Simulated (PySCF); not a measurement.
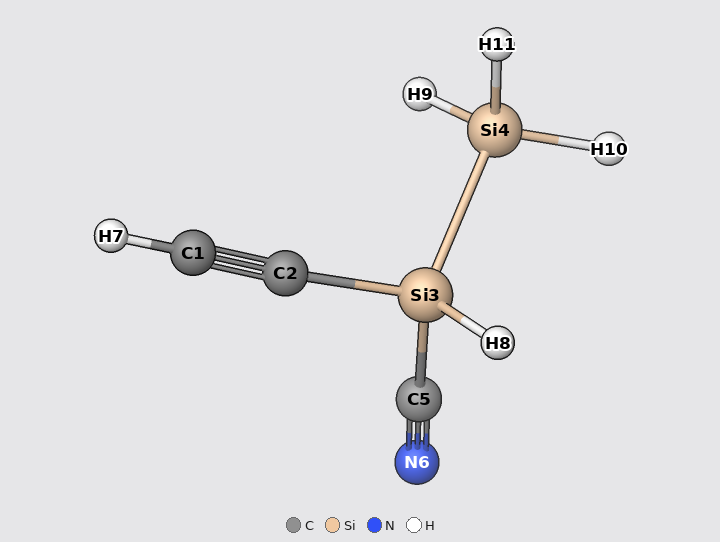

Computed geometry: PBE0-D3(BJ)/def2-SVP optimisation. No frequency run is at hand to confirm it as a minimum. Properties computed with delta-SCF UKS SCAN, pcX-2 on the ionised atom, pcseg-1 elsewhere, non-relativistic (PySCF 2.14.0).

Give the core-electron binding energies (to vacuum; p and d levels without spin–orbit splitting) of C1 1s, C2 1s, Si3 1s, Si3 2p, Si4 1s, Si4 2p, C5 1s, N6 1s.

```csv
atom,level,binding energy (eV)
C1,1s,290.9
C2,1s,290.7
Si3,1s,1843.3
Si3,2p,108.1
Si4,1s,1842.4
Si4,2p,107.3
C5,1s,291.6
N6,1s,404.9
```

The PySCF run behind this (11 atoms in its input) took 27 s of wall time on one thread of Intel Xeon 6975P-C, with a peak memory of 0.61 GiB. The host was shared with other jobs, which can slow a run.
